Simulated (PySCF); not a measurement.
C₃H₇NO₂, SMILES CCC[N+](=O)[O-], geometry in Å:

```xyz
13

C     -1.3927     0.2837     0.5606
C     -0.4216    -0.7908     0.0991
C      0.6918    -0.2672    -0.7795
N      1.5979     0.6881    -0.0563
O      1.7921     0.4912     1.1209
O      2.0981     1.5676    -0.7154
H     -2.2115    -0.1541     1.1496
H     -1.8418     0.8168    -0.2925
H     -0.8880     1.0248     1.1988
H     -0.9517    -1.5642    -0.4811
H      0.0288    -1.2979     0.9656
H      0.3360     0.2833    -1.6599
H      1.3596    -1.0733    -1.1201
```

Simulated rotational absorption lines between 6 and 18 GHz at 3 K: rigid rotor with the equilibrium constants and dipole of one optimised conformer (PBE0-D3(BJ)/def2-SVP, PySCF 2.14.0), commonest isotopes; no centrifugal distortion, hyperfine structure, internal rotation or nuclear-spin weights; lines within 1 MHz of each other are summed.

**What are the rotational constants, and what kind of rotor is it?**

Rotational constants A, B, C = 6.651, 2.427, 2.276 GHz; Ray's κ = −0.93, a near-prolate asymmetric top.

**Which dipole components drive the lines?**

|μa|, |μb|, |μc| = 2.87, 1.85, 0.99 D; a-type lines carry 56 % of the intensity in this range.

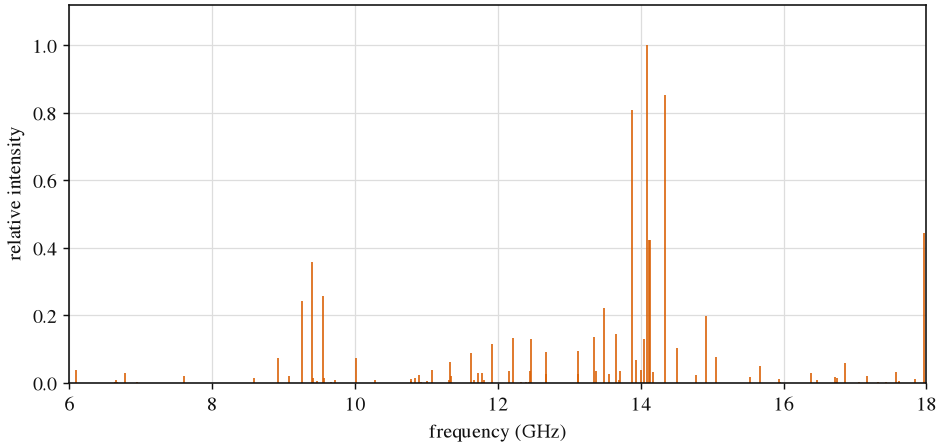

Caveats: coarse grid, loose stop and no frequency check, small forces are noise and the end may be a saddle.

Timing: the PBE0-D3(BJ)/def2-SVP geometry optimisation behind this (13 atoms in its input) took 81 s on one thread of Arm Neoverse V1, with a peak memory of 0.52 GiB. The host was shared with other jobs.
